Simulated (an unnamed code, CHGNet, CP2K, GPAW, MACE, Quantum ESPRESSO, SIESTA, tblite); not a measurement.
**Running random packing of Na45P55 (at. %) (65 atoms) with tblite**

How near does tblite come to plane waves for random packing of Na45P55 (at. %) (65 atoms)?

Main program and level: tblite 0.8.0; the method is named at each step.

## 1. Set-up

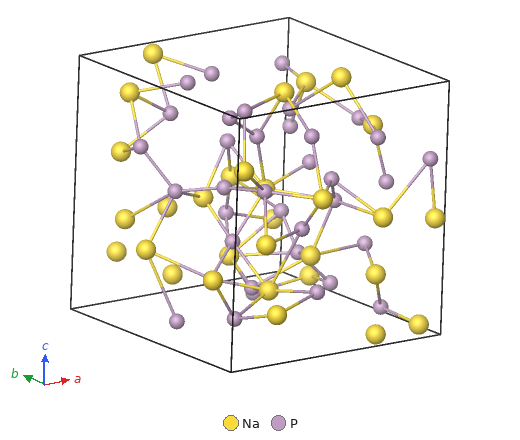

The cell as given, slightly off an axis (sodium yellow, phosphorus pink). Bonds to atoms that aren't drawn are left out. Some periodic images of atoms are drawn too.

The cell holds 65 atoms: 29 Na and 36 P. Its edges and angles: a = 11.120 Å, b = 11.120 Å, c = 11.120 Å, α = 90.0°, β = 90.0°, γ = 90.0°. 65 atoms (29 Na, 36 P) packed at random in a cube at 2.15 g/cm³ and pushed apart as soft spheres; a start for melting by ab initio MD, not an equilibrated structure. Then every atom was moved at random, 0.05 Å r.m.s. a Cartesian component.

The yardstick, on the same geometry:

```
method                 : Kohn-Sham DFT, PBE, PAW, plane waves (unnamed code); cutoff 420 eV, Γ point, fermi-dirac smearing of 0.05 eV; PAW set soft_2
r.m.s. force component : 0.7795 eV/Å
longest force          : 2.919 eV/Å
pressure               : 3.044 GPa
SCF cycles             : 11
time                   : 18 s on 4 threads of Arm Neoverse V1, shared host
CPU time               : 66 s
```

## 2. GFN1-xTB

Method: GFN1-xTB tight binding, diagonalisation.

Input file run.py:

```python
import numpy as np
from ase.io import read
from tblite.ase import TBLite

atoms = read("structure.xyz")
atoms.calc = TBLite(method="GFN1-xTB", electronic_temperature=580, accuracy=1.0, max_iterations=250, mixer_damping=0.1, verbosity=1)
energy = atoms.get_potential_energy()
forces = atoms.get_forces()
print(f"energy {energy:.6f} eV")
print("forces (eV/A)")
for i, (a, f) in enumerate(zip(atoms, forces)):
    print(f"{i:4d} {a.symbol:2s} {f[0]:10.5f} {f[1]:10.5f} {f[2]:10.5f}")
stress = -atoms.get_stress(voigt=False) * 160.21766
print("stress (GPa, compression positive)")
for row in stress:
    print(" ".join(f"{x:10.4f}" for x in row))
print("charges (e)")
print(np.array2string(atoms.get_charges(), precision=4, suppress_small=True, max_line_width=110, threshold=100000))
```

Input file structure.xyz:

```xyz
65
Lattice="11.11950 0.00000 0.00000 0.00000 11.11950 0.00000 0.00000 0.00000 11.11950" Properties=species:S:1:pos:R:3 pbc="T T T"
Na 10.77546 8.66354 0.47436
Na 4.80418 0.28655 6.80591
Na 10.49369 0.71209 0.35471
Na 2.33509 11.10126 2.16808
Na 6.15253 8.28036 2.13061
Na 8.01694 3.42447 10.89188
Na 9.86366 3.52210 8.49886
Na 4.56611 3.46317 2.04855
Na 1.15910 9.09842 4.27245
Na 1.43909 1.41785 8.24389
Na 2.20689 0.71587 5.07561
Na 9.02459 1.89209 2.48043
Na 4.08453 9.97786 4.13523
Na 5.32224 3.83589 10.53195
Na 8.00871 0.22795 5.54429
Na 0.44133 2.01986 3.46072
Na 10.70152 0.11108 5.13499
Na 3.57692 10.67550 10.77135
Na 4.05517 7.50911 5.19181
Na 6.59119 8.92518 5.38328
Na 0.30301 6.49034 3.71013
Na 5.84497 5.57721 5.78347
Na 1.46355 9.92838 6.97871
Na 3.42670 8.61583 1.62489
Na 10.04725 10.36871 2.62543
Na 9.41166 7.61441 9.42500
Na 1.45465 9.44946 9.69520
Na 7.80922 0.19593 0.45267
Na 7.12437 3.96110 3.06287
P 5.52750 9.10743 9.99721
P 2.34666 2.68625 10.42620
P 5.12509 0.85298 2.53636
P 5.50237 7.84103 7.36044
P 7.76241 3.27925 5.57042
P 7.38035 6.04089 8.95531
P 10.06493 10.11541 9.52452
P 8.39467 1.25150 8.73659
P 7.85393 8.73448 0.12843
P 10.76078 3.60761 5.85620
P 4.81007 1.18968 9.33382
P 3.39756 2.45819 6.80725
P 8.56524 7.93287 3.82622
P 2.97791 4.50462 9.58156
P 1.99384 2.43473 1.43886
P 8.27502 5.70530 6.56473
P 10.20981 4.23442 3.07365
P 4.93672 5.10819 8.33540
P 3.70391 9.50006 8.43281
P 5.14288 2.07412 5.00544
P 2.91442 4.63416 6.51225
P 8.23054 6.25717 2.47131
P 7.46497 10.28787 3.31784
P 4.07596 5.42865 3.77752
P 1.36014 5.56475 0.64004
P 10.35893 0.13633 7.78621
P 6.60654 2.04710 6.98749
[... 5 atom lines left out ...]
P 10.00344 6.23726 0.87221
P 5.42609 5.73333 1.46911
P 1.72052 6.44420 6.07314
P 2.28028 4.52797 2.62965
```

On the command line:

```
$ OMP_NUM_THREADS=1 python run.py > output.txt
```

The program printed:

```text
------------------------------------------------------------
  cycle        total energy    energy error   density error
------------------------------------------------------------
      1     -97.74996940448  -9.7720942E+01   4.8558006E-01
      2     -100.8683340453  -3.1183646E+00   4.1585534E-01
      3     -101.5937924972  -7.2545845E-01   3.8100945E-01
      4     -101.8653160148  -2.7152352E-01   3.2011898E-01
      5     -101.8011097988   6.4206216E-02   2.5479093E-01
      6     -102.2101082315  -4.0899843E-01   1.4127654E-01
      7     -102.6930301187  -4.8292189E-01   4.9464142E-02
      8     -102.8001538054  -1.0712369E-01   2.3121943E-02
      9     -102.8074463351  -7.2925297E-03   1.6934512E-02
     10     -102.8088436602  -1.3973251E-03   1.3581419E-02
     11     -102.8104993478  -1.6556876E-03   9.2463603E-03
     12     -102.8120279834  -1.5286356E-03   5.3654553E-03
     13     -102.8121514273  -1.2344389E-04   4.4070534E-03
     14     -102.8121574705  -6.0431798E-06   2.7409687E-03
     15     -102.8121356983   2.1772207E-05   1.4213276E-03
     16     -102.8122163951  -8.0696846E-05   6.8405603E-04
     17     -102.8122263576  -9.9625257E-06   4.4607007E-04
     18     -102.8122271111  -7.5344097E-07   3.1294368E-04
     19     -102.8122275127  -4.0167097E-07   1.2087150E-04
     20     -102.8122279881  -4.7534571E-07   6.5578154E-05
     21     -102.8122280349  -4.6818144E-08   4.5041786E-05
     22     -102.8122280442  -9.3056940E-09   3.0388537E-05
     23     -102.8122280471  -2.8729659E-09   1.4384380E-05
------------------------------------------------------------
energy -2797.663225 eV
forces (eV/A)
   0 Na   -0.00782   -0.55598    0.71435
   1 Na    0.23774   -0.82663    0.64885
   2 Na    1.12844    0.81481   -1.12585
   3 Na   -0.25339    0.46268   -0.14692
   4 Na    0.59960   -0.35616   -0.29233
   5 Na    0.26042    0.30906   -0.26226
   6 Na   -0.19963   -0.18257   -0.22129
   7 Na   -0.51388   -1.08391    0.34233
   8 Na    0.10111   -0.81237   -0.22829
   9 Na    0.24916    0.89243    0.33253
  10 Na    1.38396    1.18946    0.42799
  11 Na   -1.14750    0.46143    0.30838
  12 Na    1.10173    0.72288   -0.21200
  13 Na   -0.29774    0.03922   -0.53030
  14 Na   -0.38584    0.70843    1.10782
  15 Na    0.45431    1.74863   -0.30744
  16 Na   -1.02109    0.07389    1.24938
  17 Na    0.82660    0.74904    0.35103
  18 Na   -0.92666   -0.36641    0.51260
  19 Na    0.77570   -0.42419    0.19231
  20 Na   -0.52399   -0.89721   -0.20059
  21 Na    0.34115   -1.11351    0.37030
  22 Na    0.30587   -0.59475    0.15298
  23 Na    0.02090   -1.44671   -0.45018
[...]
57 P     1.03650    2.13752    1.99866
  58 P     0.43030    0.76525    0.40840
  59 P    -0.83351   -1.93229   -0.90702
  60 P     0.06750    1.57421   -1.36835
  61 P    -0.09837   -1.81545    0.89038
  62 P    -0.04583    0.79773    1.85410
  63 P    -0.48890    0.20923    1.49740
  64 P    -0.97530    0.33690   -0.20990
stress (GPa, compression positive)
   -0.6068     0.1768    -0.0787
    0.1768    -0.3964    -0.6552
   -0.0787    -0.6552    -0.9940
charges (e)
[ 0.2554  0.3706  0.2154  0.0171  0.3735  0.2976  0.3946  0.3951  0.0029  0.3596  0.1652  0.2319  0.1374
  0.3723  0.3754  0.2396  0.162   0.306   0.283   0.3317  0.3806  0.4242  0.2805  0.1835  0.0775  0.4439
  0.3186  0.2966  0.3518 -0.1157 -0.1428 -0.4705 -0.2618 -0.1854 -0.2007 -0.2941 -0.2822 -0.3535 -0.2893
 -0.3564 -0.2418 -0.2852 -0.0512 -0.2385 -0.1543 -0.2605 -0.1073 -0.3157 -0.2065 -0.0593 -0.1211 -0.4699
 -0.2688 -0.0687 -0.1919 -0.1319 -0.2535 -0.2676 -0.2431 -0.1348 -0.1538 -0.1822 -0.3942 -0.1841 -0.105 ]
```

Banners, paths, timers and routine set-up lines are dropped from the logs unmarked, and long logs keep their key lines alone; longer cuts are marked.

Compared with the plane-wave run:

| Property | Result |
| --- | --- |
| r.m.s. force component | 0.8961 eV/Å |
| r.m.s. difference of force components | 366.5 meV/Å |
| longest difference of force vectors | 1114 meV/Å |
| force difference over r.m.s. force | 47.01 % |
| slope of forces against the reference's | 1.05 |
| correlation of force components | 0.9136 |
| pressure | -0.6657 GPa |
| pressure difference | -3.71 GPa |

Length of the force difference by element (eV/Å):

| element | atoms | mean | most |
| --- | --- | --- | --- |
| Na | 29 | 0.61 | 1.1 |
| P | 36 | 0.58 | 1.0 |

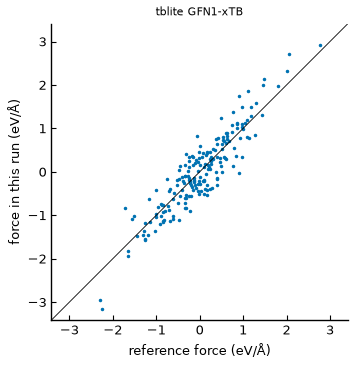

Force components against those of the reference; the line marks equality.

A closer look about P35, which bears the longest force: 11 atoms, nearest first, numbered in the order of the input, with positions taken from that point.

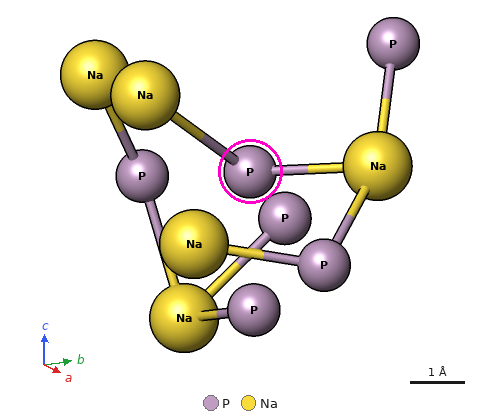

The atoms of the table, within 3.6 Å (arrows a, b, c point along x, y, z); some may hide others; the central atom is ringed.

| atom | x | y | z | distance (Å) | Mulliken charge (e) | Fx | Fy | Fz (eV/Å) |
| --- | --- | --- | --- | --- | --- | --- | --- | --- |
| P35 | 0.00 | 0.00 | 0.00 | 0.00 | -0.20 | -0.77 | -1.17 | -3.16 |
| P45 | 0.89 | -0.34 | -2.39 | 2.57 | -0.15 | 0.14 | -1.09 | 2.72 |
| Na26 | 2.03 | 1.57 | 0.47 | 2.61 | 0.44 | -0.60 | -0.63 | -0.72 |
| P47 | -2.44 | -0.93 | -0.62 | 2.69 | -0.11 | -0.13 | 0.92 | -0.74 |
| P33 | -1.88 | 1.80 | -1.59 | 3.05 | -0.26 | -1.21 | 0.15 | 2.92 |
| Na6 | 0.64 | -2.62 | 1.94 | 3.32 | 0.30 | 0.26 | 0.31 | -0.26 |
| Na14 | -2.06 | -2.20 | 1.58 | 3.40 | 0.37 | -0.30 | 0.04 | -0.53 |
| Na22 | -1.54 | -0.46 | -3.17 | 3.55 | 0.42 | 0.34 | -1.11 | 0.37 |
| Na7 | 2.48 | -2.52 | -0.46 | 3.57 | 0.39 | -0.20 | -0.18 | -0.22 |
| P38 | 0.47 | 2.69 | 2.29 | 3.57 | -0.35 | -1.10 | 0.02 | -1.13 |
| P61 | 3.48 | -0.30 | -0.85 | 3.59 | -0.15 | 0.07 | 1.57 | -1.37 |

Atoms are counted from 1 here, from 0 in the log.

Forces lie 47 % from the reference's.

## 3. Outcome

```json
{
  "force difference from the reference": "tblite GFN1-xTB, 47 %"
}
```

In words: Tight binding differs by 47 % (tblite GFN1-xTB); it is another model, with fitted parameters of its own, and the xTB methods hold dispersion. Its pressure misses by -3.7 GPa. Periodic xTB results under one method name differ between programs and library versions. The electron count is odd in unnamed-code plane waves (reference), and they have no spin polarisation, so the unpaired electron is spread evenly over both spins. The reference's pressure of 3.0 GPa belongs to a cell and atoms that aren't relaxed at this level. The electron count is odd and the run has no spin polarisation, so levels at the top are partly filled by construction. The electronic-structure runs sample only Γ, in a cell whose shortest periodic width is 11 Å, which is coarse for a cell with partly filled levels.

[Also dropped from logs without a mark: logging warnings of Python, and SIESTA's first energy breakdown and zero terms.]

[Logs are printed without paths, hosts, clocks, repeated set-up lines and the standing remarks that a program may print on its own settings, such as how far it seeks lower states.]

[Hosts, paths, dates, database ids (printed as entryN), source tags and the programs' standing remarks are cut or masked in the printed files.]

[This study's Quantum ESPRESSO runs used version 7.5.]
